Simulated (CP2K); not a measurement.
# NEXAFS of borane carbonyl from linear-response TDDFT, part 2 of 2

Wanted: line positions and strengths at the C K and B K edges of borane carbonyl.

CP2K 2026.2; core excitations of borane carbonyl by linear-response TDDFT with core-valence separation.

So far. Step 4 (GW2X correction, C K edge): Against PBEh(45%) in aug-cc-pVTZ, the leading line moves by +6.20 eV, to 288.68 eV. Step 6 (GW2X correction, B K edge): Against PBEh(45%) in aug-cc-pVTZ, the leading line moves by +5.78 eV, to 194.36 eV.

### Step 7. Another functional, C K edge

Level of this step: core excitations by linear-response TDDFT with core-valence separation, all-electron GAPW, PBE0 (CP2K).

Changed: functional from PBEh(45%) to PBE0.

The input, run.inp:

```
&GLOBAL
  PROJECT mol
  RUN_TYPE ENERGY
  PRINT_LEVEL LOW
  PREFERRED_DIAG_LIBRARY SCALAPACK
&END GLOBAL
&FORCE_EVAL
  &DFT
    BASIS_SET_FILE_NAME EMSL_BASIS_SETS
    POTENTIAL_FILE_NAME POTENTIAL
    AUTO_BASIS RI_XAS MEDIUM
    CHARGE 0
    &MGRID
      CUTOFF 300
      REL_CUTOFF 50
      NGRIDS 5
    &END MGRID
    &QS
      METHOD GAPW
    &END QS
    &POISSON
      PERIODIC NONE
      PSOLVER WAVELET
    &END POISSON
    &SCF
      SCF_GUESS ATOMIC
      EPS_SCF 1.0E-07
      MAX_SCF 60
    &END SCF
    &XC
      &XC_FUNCTIONAL
        &HYB_GGA_XC_PBEH
        &END HYB_GGA_XC_PBEH
      &END XC_FUNCTIONAL
      &HF
        FRACTION 0.25
        &MEMORY
          MAX_MEMORY 3600
        &END MEMORY
      &END HF
    &END XC
    &XAS_TDP
      &DONOR_STATES
        DEFINE_EXCITED BY_INDEX
        ATOM_LIST 2
        STATE_TYPES 1s
        N_SEARCH 3
        LOCALIZE
      &END DONOR_STATES
      TAMM_DANCOFF T
      N_EXCITED 30
      GRID C 150 200
      &KERNEL
        RI_REGION 3
        &XC_FUNCTIONAL
          &HYB_GGA_XC_PBEH
          &END HYB_GGA_XC_PBEH
        &END XC_FUNCTIONAL
        &EXACT_EXCHANGE
          FRACTION 0.25
        &END EXACT_EXCHANGE
      &END KERNEL
    &END XAS_TDP
    &LOCALIZE
    &END LOCALIZE
  &END DFT
  &SUBSYS
    &CELL
      ABC 11 11 11
      PERIODIC NONE
    &END CELL
    &TOPOLOGY
      &CENTER_COORDINATES
      &END CENTER_COORDINATES
    &END TOPOLOGY
    &COORD
      B    -0.531540   -0.000745   -0.001176
      C     0.969393   -0.001435    0.006629
      O     2.117480    0.000329    0.008759
      H    -0.847609   -0.903590   -0.746041
      H    -0.863554   -0.188887    1.149302
      H    -0.844170    1.094328   -0.417472
    &END COORD
    &KIND B
      BASIS_SET aug-cc-pVTZ
      POTENTIAL ALL
    &END KIND
    &KIND C
      BASIS_SET aug-cc-pVTZ
      POTENTIAL ALL
    &END KIND
    &KIND O
      BASIS_SET aug-cc-pVTZ
      POTENTIAL ALL
    &END KIND
    &KIND H
      BASIS_SET aug-cc-pVTZ
      POTENTIAL ALL
    &END KIND
  &END SUBSYS
&END FORCE_EVAL
```

Started as:

```bash
$ OMP_NUM_THREADS=2 cp2k.psmp -i run.inp -o run.out
```

Numbers of over 12 decimals in the logs are rounded to 6 here.

What it wrote:

```text
 [... SCF ...]
 Total energy:                                              -139.849290
 [...]
  # Start of calculations for donor state of type 1s for atom   2 of kind C
    The following localized MO(s) have been associated with the donor state(s)
    based on the overlap with the components of a minimal STO basis:
                                             Spin   MO index     overlap(sum)
                                                1          2          1.01446
    The next best overlap for spin 1 is 0.00000 for MO with index    1
    Mulliken population analysis retricted to the associated MO(s) yields:
                                                  Spin  MO index     charge
                                                     1         2      1.017
    Calculations done:
    First singlet XAS excitation energy (eV):                277.642133
  !===========================================================================!
  !     End of TDDFPT driven X-rays absorption spectroscopy calculations      !
  !===========================================================================!
 ENERGY| Total FORCE_EVAL ( QS ) energy [hartree]           -139.849290
```

Run time: 51 s. Hardware: 2 threads of Arm Neoverse V2, shared host; peak memory 2.3 GiB; 91 s of CPU time.

Against PBEh(45%) in aug-cc-pVTZ, the leading line moves by -4.84 eV, to 277.64 eV; the strength of C2's goes from 0.1637 to 0.1339. The next line of C2 over the strength cut lies 6.01 eV higher, against 7.38.

### Step 8. Another basis, C K edge

Changed: basis from aug-cc-pVTZ to 6-311G**.

The input, run.inp:

```
&GLOBAL
  PROJECT mol
  RUN_TYPE ENERGY
  PRINT_LEVEL LOW
  PREFERRED_DIAG_LIBRARY SCALAPACK
&END GLOBAL
&FORCE_EVAL
  &DFT
    BASIS_SET_FILE_NAME EMSL_BASIS_SETS
    POTENTIAL_FILE_NAME POTENTIAL
    AUTO_BASIS RI_XAS MEDIUM
    CHARGE 0
    &MGRID
      CUTOFF 300
      REL_CUTOFF 50
      NGRIDS 5
    &END MGRID
    &QS
      METHOD GAPW
    &END QS
    &POISSON
      PERIODIC NONE
      PSOLVER WAVELET
    &END POISSON
    &SCF
      SCF_GUESS ATOMIC
      EPS_SCF 1.0E-07
      MAX_SCF 60
    &END SCF
    &XC
      &XC_FUNCTIONAL
        &HYB_GGA_XC_PBEH
          _BETA 0.45
        &END HYB_GGA_XC_PBEH
      &END XC_FUNCTIONAL
      &HF
        FRACTION 0.45
        &MEMORY
          MAX_MEMORY 3600
        &END MEMORY
      &END HF
    &END XC
    &XAS_TDP
      &DONOR_STATES
        DEFINE_EXCITED BY_INDEX
        ATOM_LIST 2
        STATE_TYPES 1s
        N_SEARCH 3
        LOCALIZE
      &END DONOR_STATES
      TAMM_DANCOFF T
      N_EXCITED 30
      GRID C 150 200
      &KERNEL
        RI_REGION 3
        &XC_FUNCTIONAL
          &HYB_GGA_XC_PBEH
            _BETA 0.45
          &END HYB_GGA_XC_PBEH
        &END XC_FUNCTIONAL
        &EXACT_EXCHANGE
          FRACTION 0.45
        &END EXACT_EXCHANGE
      &END KERNEL
    &END XAS_TDP
    &LOCALIZE
    &END LOCALIZE
  &END DFT
  &SUBSYS
    &CELL
      ABC 11 11 11
      PERIODIC NONE
    &END CELL
    &TOPOLOGY
      &CENTER_COORDINATES
      &END CENTER_COORDINATES
    &END TOPOLOGY
    &COORD
      B    -0.531540   -0.000745   -0.001176
      C     0.969393   -0.001435    0.006629
      O     2.117480    0.000329    0.008759
      H    -0.847609   -0.903590   -0.746041
      H    -0.863554   -0.188887    1.149302
      H    -0.844170    1.094328   -0.417472
    &END COORD
    &KIND B
      BASIS_SET 6-311G**
      POTENTIAL ALL
    &END KIND
    &KIND C
      BASIS_SET 6-311G**
      POTENTIAL ALL
    &END KIND
    &KIND O
      BASIS_SET 6-311G**
      POTENTIAL ALL
    &END KIND
    &KIND H
      BASIS_SET 6-311G**
      POTENTIAL ALL
    &END KIND
  &END SUBSYS
&END FORCE_EVAL
```

What it wrote:

```text
 [... SCF ...]
 Total energy:                                              -139.837631
 [...]
  # Start of calculations for donor state of type 1s for atom   2 of kind C
    The following localized MO(s) have been associated with the donor state(s)
    based on the overlap with the components of a minimal STO basis:
                                             Spin   MO index     overlap(sum)
                                                1          2          1.00065
    The next best overlap for spin 1 is 0.00000 for MO with index    1
    Mulliken population analysis retricted to the associated MO(s) yields:
                                                  Spin  MO index     charge
                                                     1         2      1.001
    Calculations done:
    First singlet XAS excitation energy (eV):                282.527993
  !===========================================================================!
  !     End of TDDFPT driven X-rays absorption spectroscopy calculations      !
  !===========================================================================!
 ENERGY| Total FORCE_EVAL ( QS ) energy [hartree]           -139.837631
```

The job ended after 16 s (2 threads; peak memory 1 GiB; 26 s of CPU time).

Against PBEh(45%) in aug-cc-pVTZ, the leading line moves by +0.05 eV, to 282.53 eV. The next line of C2 over the strength cut lies 7.32 eV higher, against 7.38.

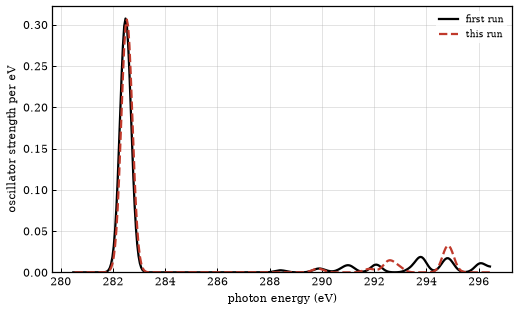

This run beside the first.

### Step 9. Another basis, B K edge

Changed: basis from aug-cc-pVTZ to aug-pc-1.

The input, run.inp:

```
&GLOBAL
  PROJECT mol
  RUN_TYPE ENERGY
  PRINT_LEVEL LOW
  PREFERRED_DIAG_LIBRARY SCALAPACK
&END GLOBAL
&FORCE_EVAL
  &DFT
    BASIS_SET_FILE_NAME EMSL_BASIS_SETS
    POTENTIAL_FILE_NAME POTENTIAL
    AUTO_BASIS RI_XAS MEDIUM
    CHARGE 0
    &MGRID
      CUTOFF 300
      REL_CUTOFF 50
      NGRIDS 5
    &END MGRID
    &QS
      METHOD GAPW
    &END QS
    &POISSON
      PERIODIC NONE
      PSOLVER WAVELET
    &END POISSON
    &SCF
      SCF_GUESS ATOMIC
      EPS_SCF 1.0E-07
      MAX_SCF 60
    &END SCF
    &XC
      &XC_FUNCTIONAL
        &HYB_GGA_XC_PBEH
          _BETA 0.45
        &END HYB_GGA_XC_PBEH
      &END XC_FUNCTIONAL
      &HF
        FRACTION 0.45
        &MEMORY
          MAX_MEMORY 3600
        &END MEMORY
      &END HF
    &END XC
    &XAS_TDP
      &DONOR_STATES
        DEFINE_EXCITED BY_INDEX
        ATOM_LIST 1
        STATE_TYPES 1s
        N_SEARCH 3
        LOCALIZE
      &END DONOR_STATES
      TAMM_DANCOFF T
      N_EXCITED 30
      GRID B 150 200
      &KERNEL
        RI_REGION 3
        &XC_FUNCTIONAL
          &HYB_GGA_XC_PBEH
            _BETA 0.45
          &END HYB_GGA_XC_PBEH
        &END XC_FUNCTIONAL
        &EXACT_EXCHANGE
          FRACTION 0.45
        &END EXACT_EXCHANGE
      &END KERNEL
    &END XAS_TDP
    &LOCALIZE
    &END LOCALIZE
  &END DFT
  &SUBSYS
    &CELL
      ABC 11 11 11
      PERIODIC NONE
    &END CELL
    &TOPOLOGY
      &CENTER_COORDINATES
      &END CENTER_COORDINATES
    &END TOPOLOGY
    &COORD
      B    -0.531540   -0.000745   -0.001176
      C     0.969393   -0.001435    0.006629
      O     2.117480    0.000329    0.008759
      H    -0.847609   -0.903590   -0.746041
      H    -0.863554   -0.188887    1.149302
      H    -0.844170    1.094328   -0.417472
    &END COORD
    &KIND B
      BASIS_SET aug-pc-1
      POTENTIAL ALL
    &END KIND
    &KIND C
      BASIS_SET aug-pc-1
      POTENTIAL ALL
    &END KIND
    &KIND O
      BASIS_SET aug-pc-1
      POTENTIAL ALL
    &END KIND
    &KIND H
      BASIS_SET aug-pc-1
      POTENTIAL ALL
    &END KIND
  &END SUBSYS
&END FORCE_EVAL
```

What it wrote:

```text
 [... SCF ...]
 Total energy:                                              -139.781834
 [...]
  # Start of calculations for donor state of type 1s for atom   1 of kind B
    The following localized MO(s) have been associated with the donor state(s)
    based on the overlap with the components of a minimal STO basis:
                                             Spin   MO index     overlap(sum)
                                                1          3          0.99395
    The next best overlap for spin 1 is 0.00000 for MO with index    1
    Mulliken population analysis retricted to the associated MO(s) yields:
                                                  Spin  MO index     charge
                                                     1         3      0.994
    Calculations done:
    First singlet XAS excitation energy (eV):                184.976751
  !===========================================================================!
  !     End of TDDFPT driven X-rays absorption spectroscopy calculations      !
  !===========================================================================!
 ENERGY| Total FORCE_EVAL ( QS ) energy [hartree]           -139.781834
```

The job ended after 22 s (2 threads; peak memory 1.1 GiB; 37 s of CPU time).

Against PBEh(45%) in aug-cc-pVTZ, the leading line moves by +0.02 eV, to 188.60 eV.

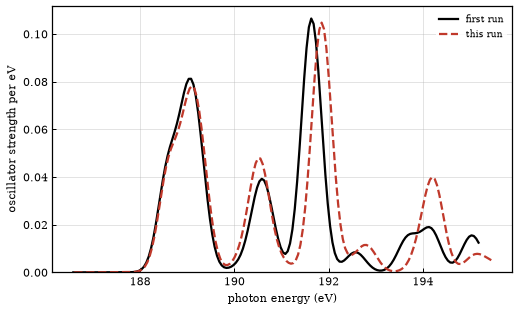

This run beside the first.

### Step 10. Another basis, C K edge

Changed: basis from aug-cc-pVTZ to 6-31G*.

The input, run.inp:

```
&GLOBAL
  PROJECT mol
  RUN_TYPE ENERGY
  PRINT_LEVEL LOW
  PREFERRED_DIAG_LIBRARY SCALAPACK
&END GLOBAL
&FORCE_EVAL
  &DFT
    BASIS_SET_FILE_NAME EMSL_BASIS_SETS
    POTENTIAL_FILE_NAME POTENTIAL
    AUTO_BASIS RI_XAS MEDIUM
    CHARGE 0
    &MGRID
      CUTOFF 300
      REL_CUTOFF 50
      NGRIDS 5
    &END MGRID
    &QS
      METHOD GAPW
    &END QS
    &POISSON
      PERIODIC NONE
      PSOLVER WAVELET
    &END POISSON
    &SCF
      SCF_GUESS ATOMIC
      EPS_SCF 1.0E-07
      MAX_SCF 60
    &END SCF
    &XC
      &XC_FUNCTIONAL
        &HYB_GGA_XC_PBEH
          _BETA 0.45
        &END HYB_GGA_XC_PBEH
      &END XC_FUNCTIONAL
      &HF
        FRACTION 0.45
        &MEMORY
          MAX_MEMORY 3600
        &END MEMORY
      &END HF
    &END XC
    &XAS_TDP
      &DONOR_STATES
        DEFINE_EXCITED BY_INDEX
        ATOM_LIST 2
        STATE_TYPES 1s
        N_SEARCH 3
        LOCALIZE
      &END DONOR_STATES
      TAMM_DANCOFF T
      N_EXCITED 30
      GRID C 150 200
      &KERNEL
        RI_REGION 3
        &XC_FUNCTIONAL
          &HYB_GGA_XC_PBEH
            _BETA 0.45
          &END HYB_GGA_XC_PBEH
        &END XC_FUNCTIONAL
        &EXACT_EXCHANGE
          FRACTION 0.45
        &END EXACT_EXCHANGE
      &END KERNEL
    &END XAS_TDP
    &LOCALIZE
    &END LOCALIZE
  &END DFT
  &SUBSYS
    &CELL
      ABC 11 11 11
      PERIODIC NONE
    &END CELL
    &TOPOLOGY
      &CENTER_COORDINATES
      &END CENTER_COORDINATES
    &END TOPOLOGY
    &COORD
      B    -0.531540   -0.000745   -0.001176
      C     0.969393   -0.001435    0.006629
      O     2.117480    0.000329    0.008759
      H    -0.847609   -0.903590   -0.746041
      H    -0.863554   -0.188887    1.149302
      H    -0.844170    1.094328   -0.417472
    &END COORD
    &KIND B
      BASIS_SET 6-31G*
      POTENTIAL ALL
    &END KIND
    &KIND C
      BASIS_SET 6-31G*
      POTENTIAL ALL
    &END KIND
    &KIND O
      BASIS_SET 6-31G*
      POTENTIAL ALL
    &END KIND
    &KIND H
      BASIS_SET 6-31G*
      POTENTIAL ALL
    &END KIND
  &END SUBSYS
&END FORCE_EVAL
```

What it wrote:

```text
 [... SCF ...]
 Total energy:                                              -139.799811
 [...]
  # Start of calculations for donor state of type 1s for atom   2 of kind C
    The following localized MO(s) have been associated with the donor state(s)
    based on the overlap with the components of a minimal STO basis:
                                             Spin   MO index     overlap(sum)
                                                1          2          1.00037
    The next best overlap for spin 1 is 0.00000 for MO with index    1
    Mulliken population analysis retricted to the associated MO(s) yields:
                                                  Spin  MO index     charge
                                                     1         2      1.001
    Calculations done:
    First singlet XAS excitation energy (eV):                282.908677
  !===========================================================================!
  !     End of TDDFPT driven X-rays absorption spectroscopy calculations      !
  !===========================================================================!
 ENERGY| Total FORCE_EVAL ( QS ) energy [hartree]           -139.799811
```

Run time: 16 s. Hardware: 2 threads; peak memory 0.98 GiB.

Against PBEh(45%) in aug-cc-pVTZ, the leading line moves by +0.43 eV, to 282.91 eV. The next line of C2 over the strength cut lies 8.27 eV higher, against 7.38.

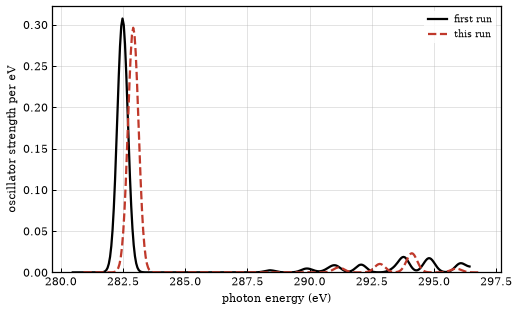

This run beside the first.

### Step 11. The C K edge level by level

```tsv
level	exact exchange (%)	C2 (eV)
PBE0	25	277.64
PBEh(45%)	45	282.48
PBEh(45%) + GW2X	45	288.68
```

Leading lines.

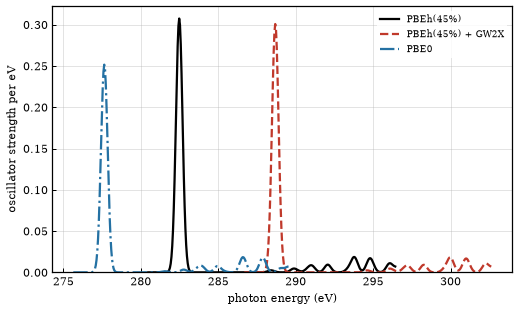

The spectrum at each level.

### Step 12. The B K edge level by level

```tsv
level	exact exchange (%)	B1 (eV)
PBEh(45%)	45	188.58
PBEh(45%) + GW2X	45	194.36
```

Leading lines.

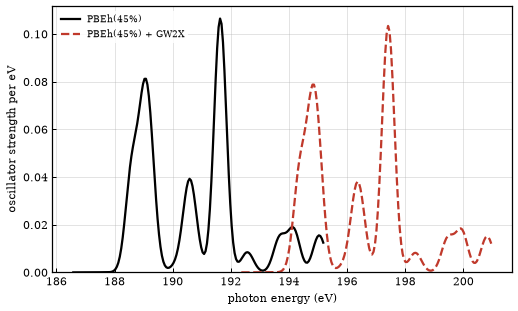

The spectrum at each level.

### Step 13. Outcome

```json
{"C 1s ionisation energy, PBEh(45%) + GW2X": "C2 296.94 eV", "B 1s ionisation energy, PBEh(45%) + GW2X": "B1 195.28 eV", "C K edge, leading lines, PBEh(45%) + GW2X": "C2 288.68 eV", "B K edge, leading lines, PBEh(45%) + GW2X": "B1 194.36 eV"}
```

**Reading.** At the C K edge the leading line of C2 moves from 277.6 eV (PBE0) to 282.5 eV (PBEh(45%)); with GW2X it lies at 288.7 eV (PBEh(45%)). Not shown: PBE at the B K edge, which gave a spurious low root or one that runs against the share of exact exchange. Lines are vertical, at one geometry, with no vibrational structure. GW2X ionisation energies and lines can be off by 1 to 2 eV either way, and a good line position may hide errors that cancel. These values hold no scalar relativity, about 0.1 eV for C 1s. Rydberg lines, and the discretised continuum above threshold, depend on the basis and the box.

[Banner, clock and machine lines of the logs are left out without a mark of their own.]

[Logs are printed without paths, hosts, clocks, repeated set-up lines and the standing remarks that a program may print on its own settings, such as how far it seeks lower states.]

[Hosts, paths, dates, database ids (printed as entryN), source tags and the programs' standing remarks are cut or masked in the printed files.]
